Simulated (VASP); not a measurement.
**Initial- and final-state core-level shifts of BiMo16**

Which atoms of BiMo16 bind their core electrons more tightly, and does the hole change the order?

Method: PBE; plane waves and PAW (Bi_d, Mo_sv), in the first sound run; inputs show where later runs differ, in VASP 6.6.1.

## (1) Starting point

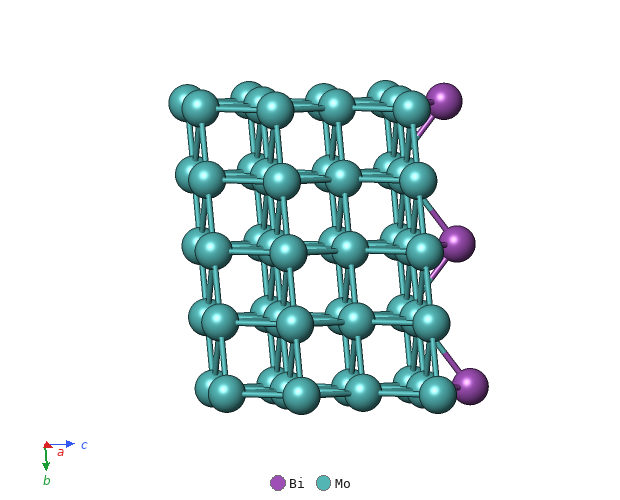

The starting structure, seen from the side, with the c axis across the page (bismuth purple, molybdenum teal). 1×2×1 cells are drawn. Some periodic images of atoms are drawn too.

The cell holds 17 atoms: 1 Bi and 16 Mo. Cell: a = 6.320 Å, b = 5.473 Å, c = 23.403 Å, α = 90.0°, β = 90.0°, γ = 54.7°. It derives from Mo. Adsorbate: added Bi, site longbridge, coverage in monolayers 0.25, cell 2x2, faces one. Regions: adsorbate, 1 atom (1 Bi); layer 1, 4 atoms (4 Mo); layer 2, 4 atoms (4 Mo); layer 3, 4 atoms (4 Mo); other layers, 4 atoms (4 Mo). Vacuum lies along c.

## (2) Relaxation

The free atoms are relaxed first inside the given cell, which is kept (ISIF = 0), since local probes depend on the positions.

INCAR

```
SYSTEM = BiMo16
PREC = Normal
ENCUT = 330
EDIFF = 1E-05
NELM = 100
ISMEAR = 0
SIGMA = 0.1
LREAL = Auto
ALGO = Fast
GGA = PE
NBANDS = 148
LASPH = .TRUE.
LWAVE = .FALSE.
LCHARG = .FALSE.
KPAR = 2
NCORE = 4
IBRION = 2
NSW = 50
ISIF = 0
EDIFFG = -0.05
```

POSCAR

```
BiMo16
1.0
    6.3200000000      0.0000000000      0.0000000000
    3.1600000000      4.4689148571      0.0000000000
    0.0000000000      0.0000000000     23.4033722856
Bi Mo
1 16
Selective dynamics
Direct
    0.2509469600      0.0000000000      0.6795333630  T T T
    0.0000000000      0.0000000000      0.6068942590  T T T
    0.5000000000      0.0000000000      0.6068942590  T T T
    0.0000000000      0.5000000000      0.6068942590  T T T
    0.5000000000      0.5000000000      0.6068942590  T T T
    0.7500000000      0.5000000000      0.5114183850  T T T
    0.2500000000      0.5000000000      0.5114183850  T T T
    0.7500000000      0.0000000000      0.5114183850  T T T
    0.2500000000      0.0000000000      0.5114183850  T T T
    0.0000000000      0.0000000000      0.4159425110  F F F
    0.5000000000      0.0000000000      0.4159425110  F F F
    0.0000000000      0.5000000000      0.4159425110  F F F
    0.5000000000      0.5000000000      0.4159425110  F F F
    0.7500000000      0.5000000000      0.3204666370  F F F
    0.2500000000      0.5000000000      0.3204666370  F F F
    0.7500000000      0.0000000000      0.3204666370  F F F
    0.2500000000      0.0000000000      0.3204666370  F F F
```

KPOINTS

```
Automatic mesh
0
Gamma
4 4 1
0 0 0
```

The projector-augmented-wave data sets are Bi_d and Mo_sv (PBE family, release 64).

Started as:

```sh
$ mpirun -np 8 vasp_std
```

The log of the run:

```text
[banner, memory and clock lines left out]
running    8 mpi-ranks, on    1 nodes
 distrk:  each k-point on    4 cores,    2 groups
 distr:  one band on    4 cores,    1 groups

 POSCAR found type information on POSCAR BiMo
 POSCAR found :  2 types and      17 ions
 LDA part: xc-table for (Slater+PW92), standard interpolation
 POSCAR, INCAR and KPOINTS ok, starting setup
 FFT: planning ... GRIDC
 FFT: planning ... GRID_SOFT
 FFT: planning ... GRID
 WAVECAR not read
 entering main loop
       N       E                     dE             d eps       ncg     rms          rms(c)
DAV:   1     0.228887246191E+04    0.22889E+04   -0.12620E+05  2696   0.110E+03
DAV:   2    -0.650309059736E+02   -0.23539E+04   -0.22766E+04  2296   0.417E+02
DAV:   3    -0.174063447054E+03   -0.10903E+03   -0.10384E+03  2656   0.860E+01
DAV:   4    -0.179481228683E+03   -0.54178E+01   -0.52677E+01  2768   0.161E+01
DAV:   5    -0.179717338880E+03   -0.23611E+00   -0.23299E+00  2800   0.278E+00    0.525E+01
RMM:   6    -0.183234022266E+03   -0.35167E+01   -0.49584E+01  2283   0.149E+01    0.254E+01
RMM:   7    -0.321312766945E+03   -0.13808E+03   -0.12188E+02  2598   0.151E+01    0.551E+01
RMM:   8    -0.173376176592E+03    0.14794E+03   -0.42701E+01  2677   0.105E+01    0.157E+01
RMM:   9    -0.167488389364E+03    0.58878E+01   -0.86556E+00  2378   0.636E+00    0.631E+00
RMM:  10    -0.167190907487E+03    0.29748E+00   -0.20386E+00  2802   0.249E+00    0.539E+00
RMM:  11    -0.167295528748E+03   -0.10462E+00   -0.61991E-01  2663   0.136E+00    0.455E+00
RMM:  12    -0.167101085904E+03    0.19444E+00   -0.28474E-01  2301   0.105E+00    0.241E+00
RMM:  13    -0.167074433512E+03    0.26652E-01   -0.26111E-01  2462   0.103E+00    0.122E+00
RMM:  14    -0.167060093565E+03    0.14340E-01   -0.11640E-01  2657   0.682E-01    0.551E-01
RMM:  15    -0.167058314470E+03    0.17791E-02   -0.31462E-02  2797   0.336E-01    0.285E-01
RMM:  16    -0.167057981846E+03    0.33262E-03   -0.13457E-02  2750   0.191E-01    0.176E-01
RMM:  17    -0.167058062952E+03   -0.81105E-04   -0.51121E-03  2737   0.107E-01    0.119E-01
RMM:  18    -0.167058176702E+03   -0.11375E-03   -0.21601E-03  2589   0.647E-02    0.720E-02
RMM:  19    -0.167058271985E+03   -0.95283E-04   -0.96278E-04  2350   0.446E-02    0.509E-02
RMM:  20    -0.167058401776E+03   -0.12979E-03   -0.58884E-04  2202   0.287E-02    0.385E-02
RMM:  21    -0.167058533945E+03   -0.13217E-03   -0.24187E-04  2069   0.201E-02    0.237E-02
RMM:  22    -0.167058687148E+03   -0.15320E-03   -0.12216E-04  1818   0.167E-02    0.154E-02
RMM:  23    -0.167058762776E+03   -0.75628E-04   -0.59279E-05  1626   0.105E-02    0.101E-02
RMM:  24    -0.167058847618E+03   -0.84842E-04   -0.26359E-05  1401   0.702E-03    0.572E-03
RMM:  25    -0.167058960671E+03   -0.11305E-03   -0.31610E-05  1419   0.829E-03    0.402E-03
RMM:  26    -0.167058989709E+03   -0.29037E-04   -0.10178E-05  1280   0.600E-03    0.342E-03
RMM:  27    -0.167059051489E+03   -0.61781E-04   -0.76825E-06  1261   0.646E-03    0.328E-03
RMM:  28    -0.167059095313E+03   -0.43824E-04   -0.59278E-06  1131   0.569E-03    0.282E-03
RMM:  29    -0.167059117330E+03   -0.22017E-04   -0.51551E-06   814   0.537E-03    0.226E-03
RMM:  30    -0.167059132125E+03   -0.14795E-04   -0.47493E-06   822   0.513E-03    0.208E-03
RMM:  31    -0.167059135025E+03   -0.28996E-05   -0.37554E-06   688   0.449E-03
   1 F= -.16705914E+03 E0= -.16702106E+03  d E =-.167059E+03
 curvature:   0.00 expect dE= 0.000E+00 dE for cont linesearch  0.000E+00
 trial: gam= 0.00000 g(F)=  0.157E+02 g(S)=  0.000E+00 ort = 0.000E+00 (trialstep = 0.100E+01)
 search vector abs. value=  0.157E+02
 bond charge predicted
       N       E                     dE             d eps       ncg     rms          rms(c)
DAV:   1    -0.826489055815E+02    0.84410E+02   -0.56650E+03  2288   0.235E+02    0.342E+01
RMM:   2    -0.192338261085E+03   -0.10969E+03   -0.92038E+02  2765   0.663E+01    0.286E+01
RMM:   3    -0.216810530935E+03   -0.24472E+02   -0.15700E+02  2683   0.280E+01    0.378E+01
RMM:   4    -0.170010856009E+03    0.46800E+02   -0.19773E+01  2507   0.113E+01    0.136E+01
RMM:   5    -0.169152325107E+03    0.85853E+00   -0.82753E+00  2907   0.558E+00    0.107E+01
RMM:   6    -0.168679312571E+03    0.47301E+00   -0.19462E+00  2533   0.281E+00    0.890E+00
RMM:   7    -0.168447941283E+03    0.23137E+00   -0.95111E-01  2723   0.189E+00    0.631E+00
RMM:   8    -0.168354577403E+03    0.93364E-01   -0.69580E-01  2595   0.175E+00    0.379E+00
RMM:   9    -0.168295412350E+03    0.59165E-01   -0.40527E-01  2655   0.139E+00    0.135E+00
RMM:  10    -0.168309516250E+03   -0.14104E-01   -0.14477E-01  2792   0.712E-01    0.140E+00
RMM:  11    -0.168294154689E+03    0.15362E-01   -0.42362E-02  2571   0.427E-01    0.900E-01
RMM:  12    -0.168286036160E+03    0.81185E-02   -0.21454E-02  2548   0.321E-01    0.414E-01
RMM:  13    -0.168284810263E+03    0.12259E-02   -0.99852E-03  2629   0.194E-01    0.189E-01
RMM:  14    -0.168285274338E+03   -0.46407E-03   -0.34752E-03  2780   0.105E-01    0.210E-01
RMM:  15    -0.168284807649E+03    0.46669E-03   -0.15135E-03  2462   0.765E-02    0.676E-02
RMM:  16    -0.168284823941E+03   -0.16292E-04   -0.78658E-04  2502   0.448E-02    0.354E-02
RMM:  17    -0.168284822667E+03    0.12738E-05   -0.19858E-04  1933   0.261E-02    0.142E-02
RMM:  18    -0.168284832684E+03   -0.10016E-04   -0.94751E-05  1653   0.138E-02    0.850E-03
RMM:  19    -0.168284838092E+03   -0.54089E-05   -0.34793E-05  1383   0.900E-03
   2 F= -.16828484E+03 E0= -.16823580E+03  d E =-.122570E+01
[... from here on, the cycles between the ionic steps are left out ...]
   3 F= -.17016425E+03 E0= -.17011739E+03  d E =-.310511E+01
   4 F= -.17033270E+03 E0= -.17028957E+03  d E =-.168455E+00
   5 F= -.17036526E+03 E0= -.17032493E+03  d E =-.201007E+00
   6 F= -.17038651E+03 E0= -.17034578E+03  d E =-.212533E-01
   7 F= -.17038942E+03 E0= -.17034845E+03  d E =-.241638E-01
   8 F= -.17039318E+03 E0= -.17035263E+03  d E =-.376335E-02
   9 F= -.17039380E+03 E0= -.17035342E+03  d E =-.437856E-02
  10 F= -.17039385E+03 E0= -.17035353E+03  d E =-.442740E-02
  11 F= -.17039565E+03 E0= -.17035529E+03  d E =-.179898E-02
  12 F= -.17039779E+03 E0= -.17035731E+03  d E =-.394324E-02
 curvature:  -3.23 expect dE=-0.151E-02 dE for cont linesearch -0.378E-05
 trial: gam= 0.31727 g(F)=  0.466E-03 g(S)=  0.000E+00 ort = 0.519E-04 (trialstep = 0.192E+01)
 search vector abs. value=  0.732E-03
 bond charge predicted
       N       E                     dE             d eps       ncg     rms          rms(c)
DAV:   1    -0.170395051042E+03    0.27376E-02   -0.89909E-01  2136   0.366E+00    0.153E-01
RMM:   2    -0.170397687910E+03   -0.26369E-02   -0.27775E-02  2258   0.600E-01    0.859E-02
RMM:   3    -0.170398287134E+03   -0.59922E-03   -0.47698E-03  2949   0.218E-01    0.985E-02
RMM:   4    -0.170398237613E+03    0.49521E-04   -0.74759E-04  2572   0.635E-02    0.829E-02
RMM:   5    -0.170398063192E+03    0.17442E-03   -0.23690E-04  2291   0.338E-02    0.402E-02
RMM:   6    -0.170398076355E+03   -0.13163E-04   -0.84731E-05  1977   0.216E-02    0.260E-02
RMM:   7    -0.170398075442E+03    0.91328E-06   -0.40585E-05  1700   0.145E-02
  13 F= -.17039808E+03 E0= -.17035786E+03  d E =-.284150E-03
 trial-energy change:   -0.000284  1 .order   -0.000252   -0.000925    0.000422
 step:   1.3155(harm=  1.3155)  dis= 0.00341  next Energy=  -170.398109 (dE=-0.318E-03)
 reached required accuracy - stopping structural energy minimisation
```

Run time: 4.6 min. Hardware: 8 MPI ranks of AMD EPYC 7R43, shared host; peak memory 1.4 GiB; 36 min of CPU time.

The logs omit lines about the potential files and the build; timing stands in the text.

From OUTCAR (step 2):

```text
ion  position               nearest neighbor table
   1  0.251  0.000  0.680-   3 2.32   2 2.32   4 2.81   5 2.81
   2  0.000  0.000  0.607-   1 2.32   8 2.74   9 2.74   4 2.74   4 2.74   5 2.74   5 2.74   7 3.16
                             6 3.16   3 3.16   3 3.16
   3  0.500  0.000  0.607-   1 2.32   8 2.74   9 2.74   5 2.74   4 2.74   5 2.74   4 2.74   6 3.16
                             7 3.16   2 3.16   2 3.16
   4  0.000  0.500  0.607-   6 2.74   7 2.74   2 2.74   2 2.74   3 2.74   3 2.74   1 2.81   9 3.16
                             8 3.16   5 3.16   5 3.16
   5  0.500  0.500  0.607-   6 2.74   7 2.74   3 2.74   2 2.74   3 2.74   2 2.74   1 2.81   8 3.16
                             9 3.16   4 3.16   4 3.16
   6  0.750  0.500  0.511-   4 2.74   5 2.74  12 2.74  13 2.74   8 2.74   8 2.74   9 2.74   9 2.74
                             3 3.16  11 3.16  10 3.16   2 3.16   7 3.16   7 3.16
   7  0.250  0.500  0.511-   4 2.74   5 2.74  12 2.74  13 2.74   9 2.74   8 2.74   9 2.74   8 2.74
                             2 3.16  10 3.16  11 3.16   3 3.16   6 3.16   6 3.16
   8  0.750  0.000  0.511-   2 2.74   3 2.74  10 2.74  11 2.74   6 2.74   6 2.74   7 2.74   7 2.74
                             5 3.16  13 3.16  12 3.16   4 3.16   9 3.16   9 3.16
   9  0.250  0.000  0.511-   2 2.74   3 2.74  10 2.74  11 2.74   7 2.74   6 2.74   7 2.74   6 2.74
                             4 3.16  12 3.16  13 3.16   5 3.16   8 3.16   8 3.16
  10  0.000  0.000  0.416-  16 2.74  17 2.74   8 2.74   9 2.74  12 2.74  12 2.74  13 2.74  13 2.74
                            15 3.16  14 3.16   6 3.16   7 3.16  11 3.16  11 3.16
  11  0.500  0.000  0.416-  16 2.74  17 2.74   8 2.74   9 2.74  13 2.74  12 2.74  13 2.74  12 2.74
                            14 3.16  15 3.16   7 3.16   6 3.16  10 3.16  10 3.16
  12  0.000  0.500  0.416-  14 2.74  15 2.74   6 2.74   7 2.74  10 2.74  10 2.74  11 2.74  11 2.74
                            17 3.16  16 3.16   8 3.16   9 3.16  13 3.16  13 3.16
  13  0.500  0.500  0.416-  14 2.74  15 2.74   6 2.74   7 2.74  11 2.74  10 2.74  11 2.74  10 2.74
                            16 3.16  17 3.16   9 3.16   8 3.16  12 3.16  12 3.16
  14  0.750  0.500  0.320-  12 2.74  13 2.74  16 2.74  16 2.74  17 2.74  17 2.74  10 3.16  11 3.16
                            15 3.16  15 3.16
  15  0.250  0.500  0.320-  12 2.74  13 2.74  17 2.74  16 2.74  17 2.74  16 2.74  11 3.16  10 3.16
                            14 3.16  14 3.16
  16  0.750  0.000  0.320-  10 2.74  11 2.74  14 2.74  14 2.74  15 2.74  15 2.74  12 3.16  13 3.16
                            17 3.16  17 3.16
  17  0.250  0.000  0.320-  10 2.74  11 2.74  15 2.74  14 2.74  15 2.74  14 2.74  13 3.16  12 3.16
                            16 3.16  16 3.16

  LATTYP: Found a base centered orthorhombic cell.
 ALAT       =     6.3200000000
 B/A-ratio  =     1.4142135624
 C/A-ratio  =     3.7030652351

 Subroutine GETGRP returns: Found  2 space group operations
 (whereof  2 operations were pure point group operations)

The static configuration has the point symmetry C_1h.

 Found      7 irreducible k-points:

   k-points           NKPTS =      7   k-points in BZ     NKDIM =      7   number of bands    NBANDS=    148

   dimension x,y,z NGX =    28 NGY =   24 NGZ =  108
   dimension x,y,z NGXF=    56 NGYF=   48 NGZF=  216

   ENCUT  =  330.0 eV  24.25 Ry    4.92 a.u.   9.36  8.11 34.67*2*pi/ulx,y,z

   NELECT =     239.0000    total number of electrons

 k-points in reciprocal lattice and weights: Automatic mesh
   0.00000000  0.00000000  0.00000000       0.062
   0.25000000 -0.00000000  0.00000000       0.250
   0.50000000 -0.00000000  0.00000000       0.125
   0.00000000  0.25000000  0.00000000       0.125
   0.50000000  0.25000000  0.00000000       0.125
  -0.25000000  0.25000000  0.00000000       0.250
   0.00000000  0.50000000  0.00000000       0.062

 average (electrostatic) potential at core
       1-107.6213       2 -79.0625       3 -79.0620       4 -79.1015       5 -79.1015
       6 -79.2306       7 -79.2306       8 -79.2520       9 -79.2846      10 -79.3030
      11 -79.3029      12 -79.3268      13 -79.3268      14 -79.1516      15 -79.1516
      16 -79.1711      17 -79.1736

 E-fermi :   2.5546

 k-point     1 :       0.0000    0.0000    0.0000
  band No.  band energies     occupation
    ...
    110       1.6056      2.00000
    111       1.6406      2.00000
    112       2.2759      1.99992
    113       2.3757      1.98861
    114       2.4001      1.97114
    115       2.9492      0.00000
    116       2.9893      0.00000
    117       3.0167      0.00000
    118       3.3104      0.00000
    119       3.3425      0.00000
    ...

 k-point     2 :       0.2500   -0.0000    0.0000
  band No.  band energies     occupation
    ...
    113       1.8376      2.00000
    114       1.8823      2.00000
    115       2.2496      1.99998
    116       2.4108      1.95811
    117       2.5140      1.43418
    118       2.6409      0.22228
    119       2.6635      0.12362
    120       2.8251      0.00013
    121       3.1439      0.00000
    122       3.2511      0.00000
    ...

 k-point     3 :       0.5000   -0.0000    0.0000
  band No.  band energies     occupation
    ...
    116       1.7249      2.00000
    117       1.8642      2.00000
    118       1.8680      2.00000
    119       1.9085      2.00000
    120       2.2918      1.99980
    121       2.6490      0.18216
    122       2.8298      0.00010
    123       2.9670      0.00000
    124       2.9989      0.00000
    125       3.0232      0.00000
    ...

  energy-cutoff  :      330.00
  volume of cell :      660.99
      direct lattice vectors                 reciprocal lattice vectors
     6.320000000  0.000000000  0.000000000     0.158227848 -0.111883984  0.000000000
     3.160000000  4.468914857  0.000000000     0.000000000  0.223767969  0.000000000
     0.000000000  0.000000000 23.403372286     0.000000000  0.000000000  0.042728885

 POSITION                                       TOTAL-FORCE (eV/Angst)
 -----------------------------------------------------------------------------------
      1.58145      0.00000     16.39576        -0.001634      0.000000      0.022798
      6.24693      0.00000     14.11918        -0.019779      0.000000     -0.020311
      3.23468      0.00000     14.11897         0.018147      0.000000     -0.024432
      7.90046      2.23922     14.16805         0.000134      0.015154     -0.006129
      4.74046      2.22969     14.16805         0.000134     -0.015154     -0.006129
      6.32020      2.23426     11.98606         0.000453      0.003852      0.001463
      3.16020      2.23466     11.98606         0.000453     -0.003852      0.001463
      4.74053      0.00000     11.91817        -0.006403      0.000000      0.043125
      1.57995      0.00000     11.96220         0.006515      0.000000      0.005485
      0.00000      0.00000      9.73446         0.013274      0.000000     -0.421053
      3.16000      0.00000      9.73446        -0.011271      0.000000     -0.418651
      1.58000      2.23446      9.73446         0.000292     -0.095580     -0.700420
      4.74000      2.23446      9.73446         0.000292      0.095580     -0.700420
      6.32000      2.23446      7.50000        -0.000145     -0.000058      0.597552
      3.16000      2.23446      7.50000        -0.000145      0.000058      0.597552
      4.74000      0.00000      7.50000        -0.000123      0.000000      0.539369
      1.58000      0.00000      7.50000        -0.000196      0.000000      0.488740
 -----------------------------------------------------------------------------------
    total drift:                                0.000360     -0.000002     -0.010056

  FREE ENERGIE OF THE ION-ELECTRON SYSTEM (eV)
  ---------------------------------------------------
  free  energy   TOTEN  =      -170.3980754418 eV

  energy  without entropy=     -170.3176451892  energy(sigma->0) =     -170.35786032

 reached required accuracy - stopping structural energy minimisation

[... 3 further parts left out ...]
```

CONTCAR:

```
BiMo16
   1.00000000000000
     6.3200000000000003    0.0000000000000000    0.0000000000000000
     3.1600000000000001    4.4689148570999997    0.0000000000000000
     0.0000000000000000    0.0000000000000000   23.4033722855999997
  Bi              Mo
     1    16
Selective dynamics
Direct
     0.2502288765352303    0.0000000000000000    0.7005726582678403   T   T   T
     0.9884387005218002    0.0000000000000000    0.6032967665865043   T   T   T
     0.5118160205846204    0.0000000000000000    0.6032877458540626   T   T   T
     0.9995398447100631    0.5010666862881229    0.6053850420141594   T   T   T
     0.5006065309981861    0.4989333137118771    0.6053850420141594   T   T   T
     0.7500532107115269    0.4999555441247305    0.5121508794297305   T   T   T
     0.2500087548362574    0.5000444558752695    0.5121508794297305   T   T   T
     0.7500836114584388    0.0000000000000000    0.5092503000343815   T   T   T
     0.2499919848370846    0.0000000000000000    0.5111314901954271   T   T   T
     0.0000000000000000    0.0000000000000000    0.4159425109999972   F   F   F
     0.5000000000000000    0.0000000000000000    0.4159425109999972   F   F   F
     0.0000000000000000    0.5000000000000000    0.4159425109999972   F   F   F
     0.5000000000000000    0.5000000000000000    0.4159425109999972   F   F   F
     0.7500000000000000    0.5000000000000000    0.3204666370000027   F   F   F
     0.2500000000000000    0.5000000000000000    0.3204666370000027   F   F   F
     0.7500000000000000    0.0000000000000000    0.3204666370000027   F   F   F
     0.2500000000000000    0.0000000000000000    0.3204666370000027   F   F   F
```

This run has no spin polarisation. The run keeps the 2 symmetry operations of its start, so it cannot find a distortion of lower symmetry.

[end of part 1 of 3]

[Lines on the potential files, build, host, timing and source positions are cut from VASP's logs without a mark.]

[Logs are printed without paths, hosts, clocks, repeated set-up lines and the standing remarks that a program may print on its own settings, such as how far it seeks lower states.]

[Hosts, paths, dates, database ids (printed as entryN), source tags and the programs' standing remarks are cut or masked in the printed files.]
